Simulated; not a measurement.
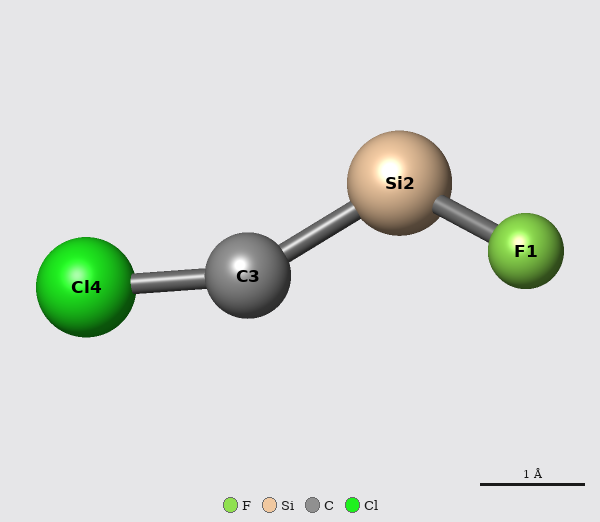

Atoms carry their numbers in the input. The geometry was computed by an optimisation with PBE0-D4/def2-TZVP. No frequency run is at hand to confirm it as a minimum.

Describe the coordination of atom 3.

C3 has 2 neighbours (Si2 at 1.72, Cl4 at 1.62 Å); the arrangement is bent.

Describe the coordination of atom 2.

Si2 has 2 neighbours (F1 at 1.60, C3 at 1.72 Å); the arrangement is bent.

What is the dihedral angle F1–Si2–C3–Cl4?

180° in size, that is anti.

Time and hardware: the PBE0-D4/def2-TZVP run behind this (4 atoms in its input) took 12 s on 2 threads of Arm Neoverse V2. The host was shared, and the program was a development build.
